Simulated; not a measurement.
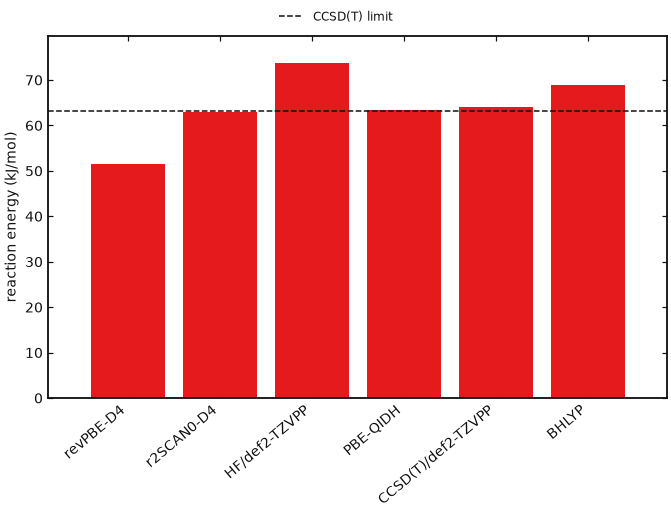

Electronic reaction energy of SnBrCl₃ ([Cl][Sn]([Cl])([Cl])[Br]) + CH₇FSi₂ (C[SiH2][SiH2]F) → SnBrCl₂F ([F][Sn]([Cl])([Cl])[Br]) + CH₇ClSi₂ (C[SiH2][SiH2]Cl) (SMILES in brackets) at several levels (functionals in def2-TZVPP unless a basis is named), isolated molecules at PBE0-D4 triple-zeta geometries, minima by their frequencies, no zero-point or thermal terms. The line is frozen-core CCSD(T) at the basis limit (MP2 extrapolated from triple and quadruple zeta, plus CCSD(T) less MP2 in a smaller set). PBE-QIDH holds a correlation term that converges slowly with the basis, so part of the distance to the limit is basis error. No dispersion term is added to PBE-QIDH and BHLYP. The distance of CCSD(T)/def2-TZVPP to the limit includes basis error. Core potentials past Kr.

**Which level comes closest to the line (CCSD(T) limit), and which misses most?**

Closest r2SCAN0-D4 (62.9 kJ/mol), against 63.2 kJ/mol; farthest revPBE-D4 (51.5 kJ/mol).

**What do zero-point energy and temperature add?**

Zero-point change −0.8 kJ/mol; at 298.15 K and 1 bar the CCSD(T) limit plus thermal terms gives an enthalpy of reaction of 62.2 and a free energy of 59.4 kJ/mol (harmonic PBE0-D4 modes, ideal gas).

Caveats: no scalar relativity up to krypton; outer-core shells are correlated without core-valence functions, which makes the correlated values less sure; spin-orbit coupling is left out, and with Sn it can shift these values; one conformer of each flexible molecule.
